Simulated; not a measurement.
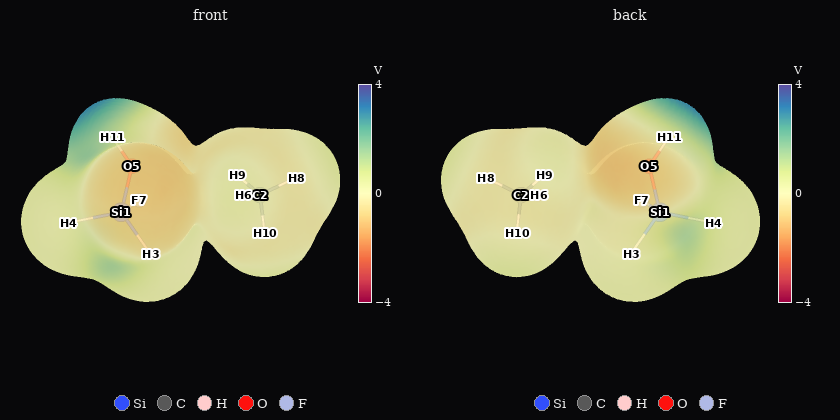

*FH$_{3}$OSi···CH$_{4}$. The molecular electrostatic potential painted on the density surface at 0.002 e/bohr³, seen from the front and from behind; red is negative and blue positive.*

The product side of a reaction path; geometry: PBE0-D4/def2-TZVP.

Computed with an electronic-structure code, RKS PBE0-D4/def2-TZVPP.

Input file:

```
crystal:
  periodic: [false, false, false]
  atoms:
    - {symbol: Si, position_ang: [-0.973271, 1.464935, 0.065140]}
    - {symbol: C, position_ang: [0.732450, -1.940428, -0.099440]}
    - {symbol: H, position_ang: [-1.523208, 0.508631, -0.911893]}
    - {symbol: H, position_ang: [-1.751807, 2.721630, 0.170806]}
    - {symbol: O, position_ang: [0.567073, 1.753564, -0.384328]}
    - {symbol: H, position_ang: [0.230536, -1.703462, 0.838416]}
    - {symbol: F, position_ang: [-1.030600, 0.793741, 1.512706]}
    - {symbol: H, position_ang: [1.459912, -2.734372, 0.068287]}
    - {symbol: H, position_ang: [1.241589, -1.051956, -0.472329]}
    - {symbol: H, position_ang: [-0.003086, -2.273004, -0.831810]}
    - {symbol: H, position_ang: [1.050514, 2.460823, 0.044444]}
basis:
  gaussian: {orbitals: def2-TZVPP}
hamiltonian: {xc: pbe0, dispersion: d4}
output: {orbitals: {seedname: orbitals}}
```

Command:

```sh
dft run in.yaml --threads 4 --pin off --events-out ev --progress --plain --max-ram 9574MiB
```

Where is the surface potential most negative and most positive?

Answer. The most negative region (about −1.0 V) lies over O5, the most positive (about +3.0 V) over H11. O5 is a likely acceptor of a hydrogen bond.

Time and hardware: the PBE0-D4/def2-TZVPP run behind this (11 atoms in its input) took 1.6 s (wall time) on 4 threads of Arm Neoverse V2. The host was shared, so the time is rough. The program was a development build.
